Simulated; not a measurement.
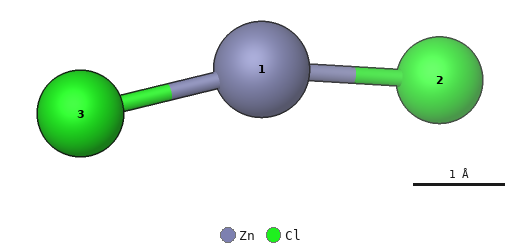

**Figure 1.** The starting structure (ball-and-stick view, seen at a tilt; atoms are numbered from 1 in the order of the input). Sticks mark near contacts.

**Molecular dynamics of ZnCl₂ (part 1 of 2)**

ZnCl₂, computed with RKS PBE-D4/def2-SVP.

It belongs to a series of runs on one base structure; here: dynamics from the last frame of an earlier run. Figures and captions count atoms from 1; the log counts them from 0 in places.

## The input
```yaml
crystal:
  periodic: [false, false, false]
  atoms:
    - { symbol: Zn, position_ang: [0.152908, -0.126184, 0.122954] }
    - { symbol: Cl, position_ang: [0.004511, -0.417203, 2.19669] }
    - { symbol: Cl, position_ang: [-0.270879, -0.080761, -1.969585] }
basis:
  gaussian: { orbitals: def2-SVP }
hamiltonian:
  xc: pbe
  dispersion: d4
md:
  timestep: 1.0
  n_steps: 100
  ensemble: nvt_nose_hoover
  temperature: 500.0
  initial_velocities: maxwell_boltzmann
  seed: 532978
```

Command:
```bash
dft run input.yaml --threads 1 --pin off --max-ram 2048MiB --backend cpu --events-out ev --progress --plain --runs-dir out
```

## What the program printed
```
Engine: dft, aarch64-unknown-linux-gnu
Functional definition: PBE
  parameter kappa = 0.804
  parameter beta = 0.06672455060314922
  exchange = pbe_x(kappa = kappa, mu = beta*pi^2/3)
  correlation = pbe_c(beta = beta)
748 factors; their error is unknown
mean field evaluation 1: about -73431.8758 eV, gradient 4.6e1 eV
mean field evaluation 2: about -73422.1859 eV, gradient 8.4e1 eV
mean field evaluation 4: about -73435.2478 eV, gradient 2.9e0 eV
mean field evaluation 8: about -73435.2229 eV, gradient 4.3e-2 eV
mean field -73435.22294040 eV, -2698.6946668778 hartree, gradient 2.2e-5 eV, S^2 0.000000; 0 other end points of the search recorded, 0 dependent functions left out
the calculation of the forces begins
reference -73435.22298275 eV, -2698.6946684342 hartree; 32, 32 occupied and 35, 35 virtual orbitals, 748 factors
md step     0: t =     0.00 fs  T =   500.0 K  F+E_penalty+E_count = -73435.28674048 eV  E_kin = 0.064630 eV  conserved = -73435.22211048 eV  (25 SCF iters)
these checks for a lower state are left out or cut short: starts, cluster_reference, orbital_swaps, neighbouring_geometries, increment
748 factors; their error is unknown
mean field evaluation 16: about -73435.2658 eV, gradient 2.5e-1 eV
mean field -73435.21959231 eV, -2698.6945438377 hartree, gradient 2.7e-5 eV, S^2 0.000000; 0 other end points of the search recorded, 0 dependent functions left out
the calculation of the forces begins
reference -73435.21963468 eV, -2698.6945453948 hartree; 32, 32 occupied and 35, 35 virtual orbitals, 748 factors
md step     1: t =     1.00 fs  T =   474.5 K  F+E_penalty+E_count = -73435.28344050 eV  E_kin = 0.061334 eV  conserved = -73435.22210639 eV  (25 SCF iters)
[... from here on the SCF iterations and repeated set-up lines of each step are left out, up to the last step ...]
md step     2: t =     2.00 fs  T =   445.2 K  F+E_penalty+E_count = -73435.27965137 eV  E_kin = 0.057551 eV  conserved = -73435.22210118 eV  (25 SCF iters)
md step     3: t =     3.00 fs  T =   412.9 K  F+E_penalty+E_count = -73435.27545962 eV  E_kin = 0.053367 eV  conserved = -73435.22209497 eV  (25 SCF iters)
md step     4: t =     4.00 fs  T =   378.2 K  F+E_penalty+E_count = -73435.27096754 eV  E_kin = 0.048886 eV  conserved = -73435.22208798 eV  (24 SCF iters)
md step     5: t =     5.00 fs  T =   342.1 K  F+E_penalty+E_count = -73435.26629001 eV  E_kin = 0.044221 eV  conserved = -73435.22208008 eV  (25 SCF iters)
md step     6: t =     6.00 fs  T =   305.6 K  F+E_penalty+E_count = -73435.26155242 eV  E_kin = 0.039499 eV  conserved = -73435.22207202 eV  (25 SCF iters)
md step     7: t =     7.00 fs  T =   269.6 K  F+E_penalty+E_count = -73435.25688515 eV  E_kin = 0.034850 eV  conserved = -73435.22206385 eV  (25 SCF iters)
md step     8: t =     8.00 fs  T =   235.2 K  F+E_penalty+E_count = -73435.25242020 eV  E_kin = 0.030404 eV  conserved = -73435.22205588 eV  (19 SCF iters)
md step     9: t =     9.00 fs  T =   203.4 K  F+E_penalty+E_count = -73435.24828626 eV  E_kin = 0.026291 eV  conserved = -73435.22204842 eV  (19 SCF iters)
md step    10: t =    10.00 fs  T =   175.1 K  F+E_penalty+E_count = -73435.24460382 eV  E_kin = 0.022629 eV  conserved = -73435.22204175 eV  (20 SCF iters)
md step    11: t =    11.00 fs  T =   151.1 K  F+E_penalty+E_count = -73435.24148033 eV  E_kin = 0.019526 eV  conserved = -73435.22203616 eV  (20 SCF iters)
md step    12: t =    12.00 fs  T =   132.1 K  F+E_penalty+E_count = -73435.23900558 eV  E_kin = 0.017071 eV  conserved = -73435.22203193 eV  (19 SCF iters)
md step    13: t =    13.00 fs  T =   118.6 K  F+E_penalty+E_count = -73435.23724760 eV  E_kin = 0.015332 eV  conserved = -73435.22202927 eV  (19 SCF iters)
md step    14: t =    14.00 fs  T =   111.0 K  F+E_penalty+E_count = -73435.23624924 eV  E_kin = 0.014351 eV  conserved = -73435.22202836 eV  (18 SCF iters)
md step    15: t =    15.00 fs  T =   109.4 K  F+E_penalty+E_count = -73435.23602571 eV  E_kin = 0.014145 eV  conserved = -73435.22202926 eV  (20 SCF iters)
md step    16: t =    16.00 fs  T =   113.7 K  F+E_penalty+E_count = -73435.23656321 eV  E_kin = 0.014701 eV  conserved = -73435.22203200 eV  (20 SCF iters)
md step    17: t =    17.00 fs  T =   123.6 K  F+E_penalty+E_count = -73435.23781874 eV  E_kin = 0.015977 eV  conserved = -73435.22203647 eV  (19 SCF iters)
md step    18: t =    18.00 fs  T =   138.5 K  F+E_penalty+E_count = -73435.23972178 eV  E_kin = 0.017904 eV  conserved = -73435.22204296 eV  (19 SCF iters)
md step    19: t =    19.00 fs  T =   157.7 K  F+E_penalty+E_count = -73435.24217496 eV  E_kin = 0.020386 eV  conserved = -73435.22205048 eV  (19 SCF iters)
md step    20: t =    20.00 fs  T =   180.3 K  F+E_penalty+E_count = -73435.24505999 eV  E_kin = 0.023308 eV  conserved = -73435.22205909 eV  (19 SCF iters)
md step    21: t =    21.00 fs  T =   205.3 K  F+E_penalty+E_count = -73435.24824078 eV  E_kin = 0.026534 eV  conserved = -73435.22206843 eV  (25 SCF iters)
md step    22: t =    22.00 fs  T =   231.5 K  F+E_penalty+E_count = -73435.25156919 eV  E_kin = 0.029918 eV  conserved = -73435.22207802 eV  (25 SCF iters)
md step    23: t =    23.00 fs  T =   257.7 K  F+E_penalty+E_count = -73435.25489138 eV  E_kin = 0.033308 eV  conserved = -73435.22208769 eV  (26 SCF iters)
md step    24: t =    24.00 fs  T =   282.8 K  F+E_penalty+E_count = -73435.25805346 eV  E_kin = 0.036549 eV  conserved = -73435.22209678 eV  (25 SCF iters)
md step    25: t =    25.00 fs  T =   305.6 K  F+E_penalty+E_count = -73435.26090871 eV  E_kin = 0.039496 eV  conserved = -73435.22210512 eV  (25 SCF iters)
md step    26: t =    26.00 fs  T =   325.0 K  F+E_penalty+E_count = -73435.26332305 eV  E_kin = 0.042013 eV  conserved = -73435.22211227 eV  (24 SCF iters)
md step    27: t =    27.00 fs  T =   340.3 K  F+E_penalty+E_count = -73435.26518086 eV  E_kin = 0.043985 eV  conserved = -73435.22211782 eV  (25 SCF iters)
md step    28: t =    28.00 fs  T =   350.6 K  F+E_penalty+E_count = -73435.26639049 eV  E_kin = 0.045319 eV  conserved = -73435.22212204 eV  (25 SCF iters)
md step    29: t =    29.00 fs  T =   355.5 K  F+E_penalty+E_count = -73435.26688638 eV  E_kin = 0.045946 eV  conserved = -73435.22212403 eV  (25 SCF iters)
md step    30: t =    30.00 fs  T =   354.6 K  F+E_penalty+E_count = -73435.26663422 eV  E_kin = 0.045831 eV  conserved = -73435.22212401 eV  (25 SCF iters)
md step    31: t =    31.00 fs  T =   347.9 K  F+E_penalty+E_count = -73435.26563116 eV  E_kin = 0.044969 eV  conserved = -73435.22212196 eV  (25 SCF iters)
md step    32: t =    32.00 fs  T =   335.7 K  F+E_penalty+E_count = -73435.26390634 eV  E_kin = 0.043387 eV  conserved = -73435.22211772 eV  (25 SCF iters)
md step    33: t =    33.00 fs  T =   318.3 K  F+E_penalty+E_count = -73435.26152080 eV  E_kin = 0.041143 eV  conserved = -73435.22211188 eV  (25 SCF iters)
md step    34: t =    34.00 fs  T =   296.5 K  F+E_penalty+E_count = -73435.25856399 eV  E_kin = 0.038324 eV  conserved = -73435.22210443 eV  (25 SCF iters)
md step    35: t =    35.00 fs  T =   271.1 K  F+E_penalty+E_count = -73435.25515118 eV  E_kin = 0.035044 eV  conserved = -73435.22209567 eV  (25 SCF iters)
md step    36: t =    36.00 fs  T =   243.2 K  F+E_penalty+E_count = -73435.25141872 eV  E_kin = 0.031438 eV  conserved = -73435.22208594 eV  (25 SCF iters)
md step    37: t =    37.00 fs  T =   213.9 K  F+E_penalty+E_count = -73435.24751862 eV  E_kin = 0.027654 eV  conserved = -73435.22207569 eV  (25 SCF iters)
md step    38: t =    38.00 fs  T =   184.5 K  F+E_penalty+E_count = -73435.24361225 eV  E_kin = 0.023854 eV  conserved = -73435.22206534 eV  (25 SCF iters)
md step    39: t =    39.00 fs  T =   156.3 K  F+E_penalty+E_count = -73435.23986361 eV  E_kin = 0.020201 eV  conserved = -73435.22205520 eV  (25 SCF iters)
md step    40: t =    40.00 fs  T =   130.4 K  F+E_penalty+E_count = -73435.23643278 eV  E_kin = 0.016854 eV  conserved = -73435.22204580 eV  (19 SCF iters)
md step    41: t =    41.00 fs  T =   108.0 K  F+E_penalty+E_count = -73435.23346894 eV  E_kin = 0.013963 eV  conserved = -73435.22203751 eV  (19 SCF iters)
md step    42: t =    42.00 fs  T =    90.2 K  F+E_penalty+E_count = -73435.23110419 eV  E_kin = 0.011661 eV  conserved = -73435.22203067 eV  (19 SCF iters)
md step    43: t =    43.00 fs  T =    77.8 K  F+E_penalty+E_count = -73435.22944804 eV  E_kin = 0.010059 eV  conserved = -73435.22202557 eV  (19 SCF iters)
md step    44: t =    44.00 fs  T =    71.5 K  F+E_penalty+E_count = -73435.22858299 eV  E_kin = 0.009243 eV  conserved = -73435.22202244 eV  (19 SCF iters)
md step    45: t =    45.00 fs  T =    71.7 K  F+E_penalty+E_count = -73435.22856074 eV  E_kin = 0.009268 eV  conserved = -73435.22202092 eV  (19 SCF iters)
md step    46: t =    46.00 fs  T =    78.6 K  F+E_penalty+E_count = -73435.22940212 eV  E_kin = 0.010158 eV  conserved = -73435.22202184 eV  (26 SCF iters)
md step    47: t =    47.00 fs  T =    92.1 K  F+E_penalty+E_count = -73435.23109424 eV  E_kin = 0.011906 eV  conserved = -73435.22202473 eV  (19 SCF iters)
md step    48: t =    48.00 fs  T =   112.0 K  F+E_penalty+E_count = -73435.23359309 eV  E_kin = 0.014473 eV  conserved = -73435.22202942 eV  (19 SCF iters)
md step    49: t =    49.00 fs  T =   137.6 K  F+E_penalty+E_count = -73435.23682557 eV  E_kin = 0.017791 eV  conserved = -73435.22203567 eV  (19 SCF iters)
md step    50: t =    50.00 fs  T =   168.4 K  F+E_penalty+E_count = -73435.24069303 eV  E_kin = 0.021767 eV  conserved = -73435.22204321 eV  (19 SCF iters)
md step    51: t =    51.00 fs  T =   203.4 K  F+E_penalty+E_count = -73435.24507573 eV  E_kin = 0.026286 eV  conserved = -73435.22205168 eV  (19 SCF iters)
md step    52: t =    52.00 fs  T =   241.5 K  F+E_penalty+E_count = -73435.24983799 eV  E_kin = 0.031216 eV  conserved = -73435.22206074 eV  (18 SCF iters)
md step    53: t =    53.00 fs  T =   281.7 K  F+E_penalty+E_count = -73435.25483378 eV  E_kin = 0.036416 eV  conserved = -73435.22206997 eV  (25 SCF iters)
md step    54: t =    54.00 fs  T =   322.9 K  F+E_penalty+E_count = -73435.25991231 eV  E_kin = 0.041737 eV  conserved = -73435.22207902 eV  (25 SCF iters)
md step    55: t =    55.00 fs  T =   363.8 K  F+E_penalty+E_count = -73435.26492354 eV  E_kin = 0.047030 eV  conserved = -73435.22208756 eV  (25 SCF iters)
md step    56: t =    56.00 fs  T =   403.5 K  F+E_penalty+E_count = -73435.26972373 eV  E_kin = 0.052151 eV  conserved = -73435.22209561 eV  (25 SCF iters)
md step    57: t =    57.00 fs  T =   440.7 K  F+E_penalty+E_count = -73435.27417894 eV  E_kin = 0.056965 eV  conserved = -73435.22210244 eV  (25 SCF iters)
md step    58: t =    58.00 fs  T =   474.6 K  F+E_penalty+E_count = -73435.27817058 eV  E_kin = 0.061351 eV  conserved = -73435.22210808 eV  (25 SCF iters)
md step    59: t =    59.00 fs  T =   504.4 K  F+E_penalty+E_count = -73435.28159774 eV  E_kin = 0.065205 eV  conserved = -73435.22211238 eV  (25 SCF iters)
md step    60: t =    60.00 fs  T =   529.5 K  F+E_penalty+E_count = -73435.28438000 eV  E_kin = 0.068442 eV  conserved = -73435.22211524 eV  (24 SCF iters)
md step    61: t =    61.00 fs  T =   549.3 K  F+E_penalty+E_count = -73435.28645920 eV  E_kin = 0.071000 eV  conserved = -73435.22211663 eV  (25 SCF iters)
md step    62: t =    62.00 fs  T =   563.5 K  F+E_penalty+E_count = -73435.28780040 eV  E_kin = 0.072838 eV  conserved = -73435.22211645 eV  (25 SCF iters)
md step    63: t =    63.00 fs  T =   572.0 K  F+E_penalty+E_count = -73435.28839250 eV  E_kin = 0.073939 eV  conserved = -73435.22211493 eV  (25 SCF iters)
md step    64: t =    64.00 fs  T =   574.9 K  F+E_penalty+E_count = -73435.28824740 eV  E_kin = 0.074311 eV  conserved = -73435.22211213 eV  (25 SCF iters)
md step    65: t =    65.00 fs  T =   572.4 K  F+E_penalty+E_count = -73435.28739900 eV  E_kin = 0.073983 eV  conserved = -73435.22210800 eV  (25 SCF iters)
md step    66: t =    66.00 fs  T =   564.8 K  F+E_penalty+E_count = -73435.28590216 eV  E_kin = 0.073003 eV  conserved = -73435.22210275 eV  (25 SCF iters)
md step    67: t =    67.00 fs  T =   552.7 K  F+E_penalty+E_count = -73435.28383036 eV  E_kin = 0.071442 eV  conserved = -73435.22209659 eV  (25 SCF iters)
md step    68: t =    68.00 fs  T =   536.8 K  F+E_penalty+E_count = -73435.28127334 eV  E_kin = 0.069386 eV  conserved = -73435.22208959 eV  (25 SCF iters)
md step    69: t =    69.00 fs  T =   517.8 K  F+E_penalty+E_count = -73435.27833468 eV  E_kin = 0.066936 eV  conserved = -73435.22208195 eV  (26 SCF iters)
md step    70: t =    70.00 fs  T =   496.7 K  F+E_penalty+E_count = -73435.27512889 eV  E_kin = 0.064203 eV  conserved = -73435.22207393 eV  (25 SCF iters)
md step    71: t =    71.00 fs  T =   474.3 K  F+E_penalty+E_count = -73435.27177820 eV  E_kin = 0.061309 eV  conserved = -73435.22206569 eV  (25 SCF iters)
md step    72: t =    72.00 fs  T =   451.6 K  F+E_penalty+E_count = -73435.26840942 eV  E_kin = 0.058379 eV  conserved = -73435.22205745 eV  (25 SCF iters)
md step    73: t =    73.00 fs  T =   429.7 K  F+E_penalty+E_count = -73435.26515053 eV  E_kin = 0.055542 eV  conserved = -73435.22204938 eV  (25 SCF iters)
md step    74: t =    74.00 fs  T =   409.5 K  F+E_penalty+E_count = -73435.26212744 eV  E_kin = 0.052926 eV  conserved = -73435.22204176 eV  (25 SCF iters)
md step    75: t =    75.00 fs  T =   391.9 K  F+E_penalty+E_count = -73435.25946033 eV  E_kin = 0.050651 eV  conserved = -73435.22203476 eV  (25 SCF iters)
md step    76: t =    76.00 fs  T =   377.8 K  F+E_penalty+E_count = -73435.25726051 eV  E_kin = 0.048833 eV  conserved = -73435.22202862 eV  (19 SCF iters)
md step    77: t =    77.00 fs  T =   368.0 K  F+E_penalty+E_count = -73435.25562689 eV  E_kin = 0.047574 eV  conserved = -73435.22202319 eV  (18 SCF iters)
md step    78: t =    78.00 fs  T =   363.3 K  F+E_penalty+E_count = -73435.25464444 eV  E_kin = 0.046962 eV  conserved = -73435.22201921 eV  (20 SCF iters)
md step    79: t =    79.00 fs  T =   364.2 K  F+E_penalty+E_count = -73435.25437976 eV  E_kin = 0.047071 eV  conserved = -73435.22201657 eV  (20 SCF iters)
md step    80: t =    80.00 fs  T =   371.0 K  F+E_penalty+E_count = -73435.25487994 eV  E_kin = 0.047952 eV  conserved = -73435.22201518 eV  (19 SCF iters)
md step    81: t =    81.00 fs  T =   384.0 K  F+E_penalty+E_count = -73435.25617122 eV  E_kin = 0.049639 eV  conserved = -73435.22201520 eV  (18 SCF iters)
md step    82: t =    82.00 fs  T =   403.4 K  F+E_penalty+E_count = -73435.25825758 eV  E_kin = 0.052143 eV  conserved = -73435.22201664 eV  (20 SCF iters)
md step    83: t =    83.00 fs  T =   429.0 K  F+E_penalty+E_count = -73435.26112043 eV  E_kin = 0.055451 eV  conserved = -73435.22201947 eV  (19 SCF iters)
md step    84: t =    84.00 fs  T =   460.5 K  F+E_penalty+E_count = -73435.26471877 eV  E_kin = 0.059530 eV  conserved = -73435.22202355 eV  (19 SCF iters)
md step    85: t =    85.00 fs  T =   497.6 K  F+E_penalty+E_count = -73435.26899075 eV  E_kin = 0.064324 eV  conserved = -73435.22202921 eV  (22 SCF iters)
md step    86: t =    86.00 fs  T =   539.7 K  F+E_penalty+E_count = -73435.27385324 eV  E_kin = 0.069756 eV  conserved = -73435.22203558 eV  (25 SCF iters)
md step    87: t =    87.00 fs  T =   585.9 K  F+E_penalty+E_count = -73435.27920625 eV  E_kin = 0.075731 eV  conserved = -73435.22204286 eV  (25 SCF iters)
md step    88: t =    88.00 fs  T =   635.4 K  F+E_penalty+E_count = -73435.28493398 eV  E_kin = 0.082136 eV  conserved = -73435.22205085 eV  (25 SCF iters)
md step    89: t =    89.00 fs  T =   687.4 K  F+E_penalty+E_count = -73435.29090823 eV  E_kin = 0.088847 eV  conserved = -73435.22205940 eV  (25 SCF iters)
md step    90: t =    90.00 fs  T =   740.6 K  F+E_penalty+E_count = -73435.29699157 eV  E_kin = 0.095726 eV  conserved = -73435.22206818 eV  (25 SCF iters)
```

Cost: the PBE-D4/def2-SVP dynamics run behind this (3 atoms in its input) took 2.3 min (wall time) on one thread of Arm Neoverse V1, with a peak memory of 0.11 GiB. The host was shared with other jobs. The program was a development build.
